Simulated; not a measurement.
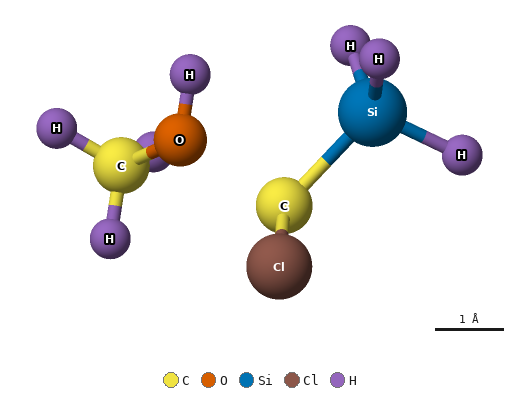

Fig. 1: The structure as given in the input (ball-and-stick view, seen at a tilt). Bond lengths as drawn: C–Cl 1.78 Å, C–H 1.10 Å, C–O 1.44 Å, C–Si 1.89 Å, H–O 0.97 Å and H–Si 1.49 to 1.50 Å.

# Molecular dynamics, with input and output: C₂H₇ClOSi (part 1 of 3)

- system: C₂H₇ClOSi
- method: RKS B3LYP-D4/def2-SVP

It belongs to a series of runs on one base structure; here: dynamics from the highest image of the converged band.

Output
```
Engine: dft, x86_64-unknown-linux-gnu
Functional definition: B3LYP
  parameter a0 = 0.2
  parameter ax = 0.72
  parameter ac = 0.81
  exchange = (1 - a0 - ax)*slater_x + ax*b88_x + a0*exact_x
  correlation = (1 - ac)*vwn_rpa_c + ac*lyp_c
1207 factors; integrals over basis functions are off by at most 3.4e-4 eV
mean field evaluation 1: about -24618.8664 eV, gradient 4.0e1 eV
mean field evaluation 2: about -24616.2967 eV, gradient 5.2e1 eV
mean field evaluation 4: about -24622.6549 eV, gradient 2.7e0 eV
mean field evaluation 8: about -24622.6894 eV, gradient 3.1e-1 eV
mean field evaluation 16: about -24622.6896 eV, gradient 6.7e-5 eV
mean field -24622.68963696 eV, -904.8671542997 hartree, gradient 6.7e-5 eV, S^2 0.000000; 0 other end points of the search recorded, 0 dependent functions left out
the calculation of the forces begins
reference -24622.68991479 eV, -904.8671645099 hartree; 29, 29 occupied and 84, 84 virtual orbitals, 1207 factors
md step     0: t =     0.00 fs  T =   300.0 K  F+E_penalty+E_count = -24623.11726994 eV  E_kin = 0.387780 eV  conserved = -24622.72948994 eV  (28 SCF iters)
these checks for a lower state are left out or cut short: starts, cluster_reference, orbital_swaps, neighbouring_geometries, increment
1207 factors; integrals over basis functions are off by at most 3.5e-4 eV
mean field -24622.68503321 eV, -904.8669851149 hartree, gradient 7.0e-6 eV, S^2 0.000000; 0 other end points of the search recorded, 0 dependent functions left out
the calculation of the forces begins
reference -24622.68531107 eV, -904.8669953262 hartree; 29, 29 occupied and 84, 84 virtual orbitals, 1207 factors
md step     1: t =     0.50 fs  T =   296.5 K  F+E_penalty+E_count = -24623.11274079 eV  E_kin = 0.383295 eV  conserved = -24622.72944626 eV  (31 SCF iters, 3 dispersion substeps)
[... from here on the SCF iterations and repeated set-up lines of each step are left out, up to the last step ...]
md step     2: t =     1.00 fs  T =   286.7 K  F+E_penalty+E_count = -24623.09987583 eV  E_kin = 0.370554 eV  conserved = -24622.72932198 eV  (31 SCF iters, 3 dispersion substeps)
md step     3: t =     1.50 fs  T =   271.9 K  F+E_penalty+E_count = -24623.08064118 eV  E_kin = 0.351489 eV  conserved = -24622.72915193 eV  (31 SCF iters, 3 dispersion substeps)
md step     4: t =     2.00 fs  T =   254.3 K  F+E_penalty+E_count = -24623.05773154 eV  E_kin = 0.328756 eV  conserved = -24622.72897558 eV  (31 SCF iters, 3 dispersion substeps)
md step     5: t =     2.50 fs  T =   236.0 K  F+E_penalty+E_count = -24623.03394204 eV  E_kin = 0.305113 eV  conserved = -24622.72882860 eV  (26 SCF iters, 3 dispersion substeps)
md step     6: t =     3.00 fs  T =   218.8 K  F+E_penalty+E_count = -24623.01161381 eV  E_kin = 0.282881 eV  conserved = -24622.72873275 eV  (26 SCF iters, 3 dispersion substeps)
md step     7: t =     3.50 fs  T =   203.9 K  F+E_penalty+E_count = -24622.99228240 eV  E_kin = 0.263588 eV  conserved = -24622.72869409 eV  (25 SCF iters, 3 dispersion substeps)
md step     8: t =     4.00 fs  T =   191.8 K  F+E_penalty+E_count = -24622.97657767 eV  E_kin = 0.247873 eV  conserved = -24622.72870422 eV  (26 SCF iters, 3 dispersion substeps)
md step     9: t =     4.50 fs  T =   182.3 K  F+E_penalty+E_count = -24622.96436487 eV  E_kin = 0.235622 eV  conserved = -24622.72874256 eV  (26 SCF iters, 3 dispersion substeps)
md step    10: t =     5.00 fs  T =   175.1 K  F+E_penalty+E_count = -24622.95506978 eV  E_kin = 0.226286 eV  conserved = -24622.72878397 eV  (25 SCF iters, 3 dispersion substeps)
md step    11: t =     5.50 fs  T =   169.6 K  F+E_penalty+E_count = -24622.94807635 eV  E_kin = 0.219270 eV  conserved = -24622.72880595 eV  (25 SCF iters, 3 dispersion substeps)
md step    12: t =     6.00 fs  T =   165.8 K  F+E_penalty+E_count = -24622.94306978 eV  E_kin = 0.214272 eV  conserved = -24622.72879810 eV  (25 SCF iters, 3 dispersion substeps)
md step    13: t =     6.50 fs  T =   163.6 K  F+E_penalty+E_count = -24622.94019668 eV  E_kin = 0.211431 eV  conserved = -24622.72876547 eV  (26 SCF iters, 3 dispersion substeps)
md step    14: t =     7.00 fs  T =   163.4 K  F+E_penalty+E_count = -24622.93997813 eV  E_kin = 0.211250 eV  conserved = -24622.72872797 eV  (26 SCF iters, 3 dispersion substeps)
md step    15: t =     7.50 fs  T =   165.8 K  F+E_penalty+E_count = -24622.94299558 eV  E_kin = 0.214283 eV  conserved = -24622.72871210 eV  (25 SCF iters, 3 dispersion substeps)
md step    16: t =     8.00 fs  T =   170.8 K  F+E_penalty+E_count = -24622.94947623 eV  E_kin = 0.220736 eV  conserved = -24622.72874055 eV  (25 SCF iters, 3 dispersion substeps)
md step    17: t =     8.50 fs  T =   178.0 K  F+E_penalty+E_count = -24622.95895864 eV  E_kin = 0.230140 eV  conserved = -24622.72881861 eV  (25 SCF iters, 3 dispersion substeps)
md step    18: t =     9.00 fs  T =   186.7 K  F+E_penalty+E_count = -24622.97021799 eV  E_kin = 0.241288 eV  conserved = -24622.72893049 eV  (26 SCF iters, 3 dispersion substeps)
md step    19: t =     9.50 fs  T =   195.3 K  F+E_penalty+E_count = -24622.98151385 eV  E_kin = 0.252469 eV  conserved = -24622.72904495 eV  (26 SCF iters, 3 dispersion substeps)
md step    20: t =    10.00 fs  T =   202.6 K  F+E_penalty+E_count = -24622.99107332 eV  E_kin = 0.261945 eV  conserved = -24622.72912868 eV  (29 SCF iters, 3 dispersion substeps)
md step    21: t =    10.50 fs  T =   207.7 K  F+E_penalty+E_count = -24622.99760213 eV  E_kin = 0.268441 eV  conserved = -24622.72916080 eV  (30 SCF iters, 3 dispersion substeps)
md step    22: t =    11.00 fs  T =   210.0 K  F+E_penalty+E_count = -24623.00060610 eV  E_kin = 0.271466 eV  conserved = -24622.72914027 eV  (30 SCF iters, 3 dispersion substeps)
md step    23: t =    11.50 fs  T =   209.9 K  F+E_penalty+E_count = -24623.00040915 eV  E_kin = 0.271325 eV  conserved = -24622.72908399 eV  (30 SCF iters, 3 dispersion substeps)
md step    24: t =    12.00 fs  T =   208.0 K  F+E_penalty+E_count = -24622.99789898 eV  E_kin = 0.268883 eV  conserved = -24622.72901633 eV  (30 SCF iters, 3 dispersion substeps)
md step    25: t =    12.50 fs  T =   205.2 K  F+E_penalty+E_count = -24622.99414401 eV  E_kin = 0.265183 eV  conserved = -24622.72896064 eV  (26 SCF iters, 3 dispersion substeps)
md step    26: t =    13.00 fs  T =   202.0 K  F+E_penalty+E_count = -24622.99003405 eV  E_kin = 0.261104 eV  conserved = -24622.72892963 eV  (25 SCF iters, 3 dispersion substeps)
md step    27: t =    13.50 fs  T =   198.9 K  F+E_penalty+E_count = -24622.98606409 eV  E_kin = 0.257138 eV  conserved = -24622.72892656 eV  (26 SCF iters, 3 dispersion substeps)
md step    28: t =    14.00 fs  T =   196.0 K  F+E_penalty+E_count = -24622.98227870 eV  E_kin = 0.253332 eV  conserved = -24622.72894665 eV  (25 SCF iters, 3 dispersion substeps)
md step    29: t =    14.50 fs  T =   192.9 K  F+E_penalty+E_count = -24622.97834335 eV  E_kin = 0.249362 eV  conserved = -24622.72898161 eV  (25 SCF iters, 3 dispersion substeps)
md step    30: t =    15.00 fs  T =   189.3 K  F+E_penalty+E_count = -24622.97367701 eV  E_kin = 0.244654 eV  conserved = -24622.72902257 eV  (25 SCF iters, 3 dispersion substeps)
md step    31: t =    15.50 fs  T =   184.5 K  F+E_penalty+E_count = -24622.96760358 eV  E_kin = 0.238544 eV  conserved = -24622.72905962 eV  (25 SCF iters, 3 dispersion substeps)
md step    32: t =    16.00 fs  T =   178.3 K  F+E_penalty+E_count = -24622.95952476 eV  E_kin = 0.230445 eV  conserved = -24622.72907936 eV  (26 SCF iters, 3 dispersion substeps)
md step    33: t =    16.50 fs  T =   170.3 K  F+E_penalty+E_count = -24622.94913903 eV  E_kin = 0.220073 eV  conserved = -24622.72906561 eV  (25 SCF iters, 3 dispersion substeps)
md step    34: t =    17.00 fs  T =   160.7 K  F+E_penalty+E_count = -24622.93669472 eV  E_kin = 0.207690 eV  conserved = -24622.72900485 eV  (25 SCF iters, 3 dispersion substeps)
md step    35: t =    17.50 fs  T =   150.3 K  F+E_penalty+E_count = -24622.92318899 eV  E_kin = 0.194293 eV  conserved = -24622.72889638 eV  (25 SCF iters, 3 dispersion substeps)
md step    36: t =    18.00 fs  T =   140.5 K  F+E_penalty+E_count = -24622.91036038 eV  E_kin = 0.181600 eV  conserved = -24622.72876003 eV  (26 SCF iters, 3 dispersion substeps)
md step    37: t =    18.50 fs  T =   132.9 K  F+E_penalty+E_count = -24622.90035947 eV  E_kin = 0.171723 eV  conserved = -24622.72863634 eV  (25 SCF iters, 3 dispersion substeps)
md step    38: t =    19.00 fs  T =   128.8 K  F+E_penalty+E_count = -24622.89512020 eV  E_kin = 0.166549 eV  conserved = -24622.72857092 eV  (25 SCF iters, 3 dispersion substeps)
md step    39: t =    19.50 fs  T =   129.2 K  F+E_penalty+E_count = -24622.89565318 eV  E_kin = 0.167058 eV  conserved = -24622.72859476 eV  (25 SCF iters, 3 dispersion substeps)
md step    40: t =    20.00 fs  T =   133.7 K  F+E_penalty+E_count = -24622.90157258 eV  E_kin = 0.172865 eV  conserved = -24622.72870793 eV  (25 SCF iters, 3 dispersion substeps)
md step    41: t =    20.50 fs  T =   141.0 K  F+E_penalty+E_count = -24622.91109824 eV  E_kin = 0.182220 eV  conserved = -24622.72887853 eV  (25 SCF iters, 3 dispersion substeps)
md step    42: t =    21.00 fs  T =   148.9 K  F+E_penalty+E_count = -24622.92154722 eV  E_kin = 0.192490 eV  conserved = -24622.72905720 eV  (25 SCF iters, 3 dispersion substeps)
md step    43: t =    21.50 fs  T =   155.4 K  F+E_penalty+E_count = -24622.93009953 eV  E_kin = 0.200902 eV  conserved = -24622.72919716 eV  (28 SCF iters, 3 dispersion substeps)
md step    44: t =    22.00 fs  T =   158.8 K  F+E_penalty+E_count = -24622.93453048 eV  E_kin = 0.205261 eV  conserved = -24622.72926976 eV  (25 SCF iters, 3 dispersion substeps)
md step    45: t =    22.50 fs  T =   158.1 K  F+E_penalty+E_count = -24622.93367305 eV  E_kin = 0.204405 eV  conserved = -24622.72926808 eV  (25 SCF iters, 3 dispersion substeps)
md step    46: t =    23.00 fs  T =   153.4 K  F+E_penalty+E_count = -24622.92753528 eV  E_kin = 0.198330 eV  conserved = -24622.72920492 eV  (25 SCF iters, 3 dispersion substeps)
md step    47: t =    23.50 fs  T =   145.5 K  F+E_penalty+E_count = -24622.91711492 eV  E_kin = 0.188012 eV  conserved = -24622.72910298 eV  (26 SCF iters, 3 dispersion substeps)
md step    48: t =    24.00 fs  T =   135.4 K  F+E_penalty+E_count = -24622.90402854 eV  E_kin = 0.175038 eV  conserved = -24622.72899062 eV  (25 SCF iters, 3 dispersion substeps)
md step    49: t =    24.50 fs  T =   124.7 K  F+E_penalty+E_count = -24622.89005951 eV  E_kin = 0.161164 eV  conserved = -24622.72889509 eV  (26 SCF iters, 3 dispersion substeps)
md step    50: t =    25.00 fs  T =   114.4 K  F+E_penalty+E_count = -24622.87673284 eV  E_kin = 0.147898 eV  conserved = -24622.72883486 eV  (25 SCF iters, 3 dispersion substeps)
md step    51: t =    25.50 fs  T =   105.4 K  F+E_penalty+E_count = -24622.86501803 eV  E_kin = 0.136202 eV  conserved = -24622.72881637 eV  (25 SCF iters, 3 dispersion substeps)
md step    52: t =    26.00 fs  T =    97.8 K  F+E_penalty+E_count = -24622.85522797 eV  E_kin = 0.126396 eV  conserved = -24622.72883238 eV  (25 SCF iters, 3 dispersion substeps)
md step    53: t =    26.50 fs  T =    91.5 K  F+E_penalty+E_count = -24622.84713727 eV  E_kin = 0.118273 eV  conserved = -24622.72886419 eV  (25 SCF iters, 3 dispersion substeps)
md step    54: t =    27.00 fs  T =    86.2 K  F+E_penalty+E_count = -24622.84027815 eV  E_kin = 0.111390 eV  conserved = -24622.72888823 eV  (25 SCF iters, 3 dispersion substeps)
md step    55: t =    27.50 fs  T =    81.6 K  F+E_penalty+E_count = -24622.83431311 eV  E_kin = 0.105429 eV  conserved = -24622.72888413 eV  (25 SCF iters, 3 dispersion substeps)
md step    56: t =    28.00 fs  T =    77.8 K  F+E_penalty+E_count = -24622.82935360 eV  E_kin = 0.100511 eV  conserved = -24622.72884250 eV  (25 SCF iters, 3 dispersion substeps)
md step    57: t =    28.50 fs  T =    75.3 K  F+E_penalty+E_count = -24622.82609618 eV  E_kin = 0.097325 eV  conserved = -24622.72877127 eV  (25 SCF iters, 3 dispersion substeps)
md step    58: t =    29.00 fs  T =    75.0 K  F+E_penalty+E_count = -24622.82568579 eV  E_kin = 0.096990 eV  conserved = -24622.72869617 eV  (25 SCF iters, 3 dispersion substeps)
md step    59: t =    29.50 fs  T =    77.9 K  F+E_penalty+E_count = -24622.82930668 eV  E_kin = 0.100654 eV  conserved = -24622.72865274 eV  (26 SCF iters, 3 dispersion substeps)
md step    60: t =    30.00 fs  T =    84.3 K  F+E_penalty+E_count = -24622.83762882 eV  E_kin = 0.108958 eV  conserved = -24622.72867127 eV  (25 SCF iters, 3 dispersion substeps)
md step    61: t =    30.50 fs  T =    94.1 K  F+E_penalty+E_count = -24622.85034503 eV  E_kin = 0.121584 eV  conserved = -24622.72876064 eV  (24 SCF iters, 3 dispersion substeps)
md step    62: t =    31.00 fs  T =   106.1 K  F+E_penalty+E_count = -24622.86604071 eV  E_kin = 0.137140 eV  conserved = -24622.72890065 eV  (25 SCF iters, 3 dispersion substeps)
md step    63: t =    31.50 fs  T =   118.7 K  F+E_penalty+E_count = -24622.88250635 eV  E_kin = 0.153455 eV  conserved = -24622.72905138 eV  (25 SCF iters, 3 dispersion substeps)
md step    64: t =    32.00 fs  T =   130.1 K  F+E_penalty+E_count = -24622.89737104 eV  E_kin = 0.168204 eV  conserved = -24622.72916721 eV  (25 SCF iters, 3 dispersion substeps)
md step    65: t =    32.50 fs  T =   138.9 K  F+E_penalty+E_count = -24622.90879425 eV  E_kin = 0.179575 eV  conserved = -24622.72921974 eV  (25 SCF iters, 3 dispersion substeps)
md step    66: t =    33.00 fs  T =   144.4 K  F+E_penalty+E_count = -24622.91591562 eV  E_kin = 0.186710 eV  conserved = -24622.72920521 eV  (28 SCF iters, 3 dispersion substeps)
md step    67: t =    33.50 fs  T =   146.8 K  F+E_penalty+E_count = -24622.91892543 eV  E_kin = 0.189784 eV  conserved = -24622.72914163 eV  (25 SCF iters, 3 dispersion substeps)
md step    68: t =    34.00 fs  T =   146.8 K  F+E_penalty+E_count = -24622.91879230 eV  E_kin = 0.189733 eV  conserved = -24622.72905885 eV  (25 SCF iters, 3 dispersion substeps)
md step    69: t =    34.50 fs  T =   145.3 K  F+E_penalty+E_count = -24622.91680775 eV  E_kin = 0.187823 eV  conserved = -24622.72898482 eV  (24 SCF iters, 3 dispersion substeps)
md step    70: t =    35.00 fs  T =   143.3 K  F+E_penalty+E_count = -24622.91414077 eV  E_kin = 0.185202 eV  conserved = -24622.72893878 eV  (25 SCF iters, 3 dispersion substeps)
md step    71: t =    35.50 fs  T =   141.3 K  F+E_penalty+E_count = -24622.91152968 eV  E_kin = 0.182603 eV  conserved = -24622.72892714 eV  (24 SCF iters, 3 dispersion substeps)
md step    72: t =    36.00 fs  T =   139.4 K  F+E_penalty+E_count = -24622.90916551 eV  E_kin = 0.180218 eV  conserved = -24622.72894762 eV  (25 SCF iters, 3 dispersion substeps)
md step    73: t =    36.50 fs  T =   137.5 K  F+E_penalty+E_count = -24622.90673510 eV  E_kin = 0.177745 eV  conserved = -24622.72898999 eV  (25 SCF iters, 3 dispersion substeps)
md step    74: t =    37.00 fs  T =   135.0 K  F+E_penalty+E_count = -24622.90357919 eV  E_kin = 0.174539 eV  conserved = -24622.72904048 eV  (25 SCF iters, 3 dispersion substeps)
md step    75: t =    37.50 fs  T =   131.4 K  F+E_penalty+E_count = -24622.89891077 eV  E_kin = 0.169826 eV  conserved = -24622.72908461 eV  (25 SCF iters, 3 dispersion substeps)
md step    76: t =    38.00 fs  T =   126.1 K  F+E_penalty+E_count = -24622.89205613 eV  E_kin = 0.162949 eV  conserved = -24622.72910671 eV  (25 SCF iters, 3 dispersion substeps)
md step    77: t =    38.50 fs  T =   118.8 K  F+E_penalty+E_count = -24622.88269639 eV  E_kin = 0.153602 eV  conserved = -24622.72909470 eV  (25 SCF iters, 3 dispersion substeps)
md step    78: t =    39.00 fs  T =   109.9 K  F+E_penalty+E_count = -24622.87106155 eV  E_kin = 0.142019 eV  conserved = -24622.72904245 eV  (25 SCF iters, 3 dispersion substeps)
md step    79: t =    39.50 fs  T =    99.9 K  F+E_penalty+E_count = -24622.85802547 eV  E_kin = 0.129074 eV  conserved = -24622.72895177 eV  (25 SCF iters, 3 dispersion substeps)
md step    80: t =    40.00 fs  T =    89.9 K  F+E_penalty+E_count = -24622.84505362 eV  E_kin = 0.116215 eV  conserved = -24622.72883833 eV  (25 SCF iters, 3 dispersion substeps)
md step    81: t =    40.50 fs  T =    81.4 K  F+E_penalty+E_count = -24622.83396552 eV  E_kin = 0.105240 eV  conserved = -24622.72872541 eV  (25 SCF iters, 3 dispersion substeps)
md step    82: t =    41.00 fs  T =    75.8 K  F+E_penalty+E_count = -24622.82656387 eV  E_kin = 0.097925 eV  conserved = -24622.72863883 eV  (25 SCF iters, 3 dispersion substeps)
md step    83: t =    41.50 fs  T =    74.0 K  F+E_penalty+E_count = -24622.82422947 eV  E_kin = 0.095632 eV  conserved = -24622.72859796 eV  (25 SCF iters, 3 dispersion substeps)
md step    84: t =    42.00 fs  T =    76.6 K  F+E_penalty+E_count = -24622.82761793 eV  E_kin = 0.099008 eV  conserved = -24622.72860952 eV  (24 SCF iters, 3 dispersion substeps)
md step    85: t =    42.50 fs  T =    83.5 K  F+E_penalty+E_count = -24622.83654945 eV  E_kin = 0.107881 eV  conserved = -24622.72866815 eV  (25 SCF iters, 3 dispersion substeps)
md step    86: t =    43.00 fs  T =    93.9 K  F+E_penalty+E_count = -24622.85008947 eV  E_kin = 0.121329 eV  conserved = -24622.72876062 eV  (25 SCF iters, 3 dispersion substeps)
md step    87: t =    43.50 fs  T =   106.7 K  F+E_penalty+E_count = -24622.86675450 eV  E_kin = 0.137884 eV  conserved = -24622.72887096 eV  (25 SCF iters, 3 dispersion substeps)
md step    88: t =    44.00 fs  T =   120.5 K  F+E_penalty+E_count = -24622.88477258 eV  E_kin = 0.155791 eV  conserved = -24622.72898163 eV  (25 SCF iters, 3 dispersion substeps)
md step    89: t =    44.50 fs  T =   134.1 K  F+E_penalty+E_count = -24622.90236711 eV  E_kin = 0.173292 eV  conserved = -24622.72907530 eV  (28 SCF iters, 3 dispersion substeps)
md step    90: t =    45.00 fs  T =   146.1 K  F+E_penalty+E_count = -24622.91803707 eV  E_kin = 0.188900 eV  conserved = -24622.72913694 eV  (25 SCF iters, 3 dispersion substeps)
md step    91: t =    45.50 fs  T =   156.0 K  F+E_penalty+E_count = -24622.93078667 eV  E_kin = 0.201627 eV  conserved = -24622.72916002 eV  (25 SCF iters, 3 dispersion substeps)
md step    92: t =    46.00 fs  T =   163.3 K  F+E_penalty+E_count = -24622.94023012 eV  E_kin = 0.211082 eV  conserved = -24622.72914843 eV  (25 SCF iters, 3 dispersion substeps)
md step    93: t =    46.50 fs  T =   168.2 K  F+E_penalty+E_count = -24622.94653075 eV  E_kin = 0.217417 eV  conserved = -24622.72911401 eV  (25 SCF iters, 3 dispersion substeps)
md step    94: t =    47.00 fs  T =   171.1 K  F+E_penalty+E_count = -24622.95019982 eV  E_kin = 0.221124 eV  conserved = -24622.72907559 eV  (25 SCF iters, 3 dispersion substeps)
md step    95: t =    47.50 fs  T =   172.3 K  F+E_penalty+E_count = -24622.95181899 eV  E_kin = 0.222770 eV  conserved = -24622.72904863 eV  (25 SCF iters, 3 dispersion substeps)
md step    96: t =    48.00 fs  T =   172.3 K  F+E_penalty+E_count = -24622.95179962 eV  E_kin = 0.222759 eV  conserved = -24622.72904030 eV  (25 SCF iters, 3 dispersion substeps)
md step    97: t =    48.50 fs  T =   171.1 K  F+E_penalty+E_count = -24622.95026011 eV  E_kin = 0.221211 eV  conserved = -24622.72904872 eV  (25 SCF iters, 3 dispersion substeps)
md step    98: t =    49.00 fs  T =   168.7 K  F+E_penalty+E_count = -24622.94705998 eV  E_kin = 0.217997 eV  conserved = -24622.72906271 eV  (25 SCF iters, 3 dispersion substeps)
md step    99: t =    49.50 fs  T =   164.7 K  F+E_penalty+E_count = -24622.94198487 eV  E_kin = 0.212920 eV  conserved = -24622.72906438 eV  (25 SCF iters, 3 dispersion substeps)
md step   100: t =    50.00 fs  T =   159.4 K  F+E_penalty+E_count = -24622.93502430 eV  E_kin = 0.205988 eV  conserved = -24622.72903647 eV  (25 SCF iters, 3 dispersion substeps)
md step   101: t =    50.50 fs  T =   152.9 K  F+E_penalty+E_count = -24622.92663572 eV  E_kin = 0.197664 eV  conserved = -24622.72897122 eV  (25 SCF iters, 3 dispersion substeps)
md step   102: t =    51.00 fs  T =   146.2 K  F+E_penalty+E_count = -24622.91786620 eV  E_kin = 0.188991 eV  conserved = -24622.72887519 eV  (25 SCF iters, 3 dispersion substeps)
md step   103: t =    51.50 fs  T =   140.4 K  F+E_penalty+E_count = -24622.91023634 eV  E_kin = 0.181464 eV  conserved = -24622.72877233 eV  (25 SCF iters, 3 dispersion substeps)
md step   104: t =    52.00 fs  T =   136.7 K  F+E_penalty+E_count = -24622.90536450 eV  E_kin = 0.176669 eV  conserved = -24622.72869582 eV  (25 SCF iters, 3 dispersion substeps)
md step   105: t =    52.50 fs  T =   136.0 K  F+E_penalty+E_count = -24622.90444854 eV  E_kin = 0.175773 eV  conserved = -24622.72867534 eV  (24 SCF iters, 3 dispersion substeps)
```

The B3LYP-D4/def2-SVP dynamics run behind this (12 atoms in its input) took 7.4 min (wall time) on 2 threads of Intel Xeon Platinum 8488C (Sapphire Rapids), with a peak memory of 0.28 GiB. The command was `dft run input.yaml --threads 2 --pin off --max-ram 3072MiB --backend cpu --events-out ev --progress --plain --runs-dir out`. The host was shared with other jobs. The program was a development build.
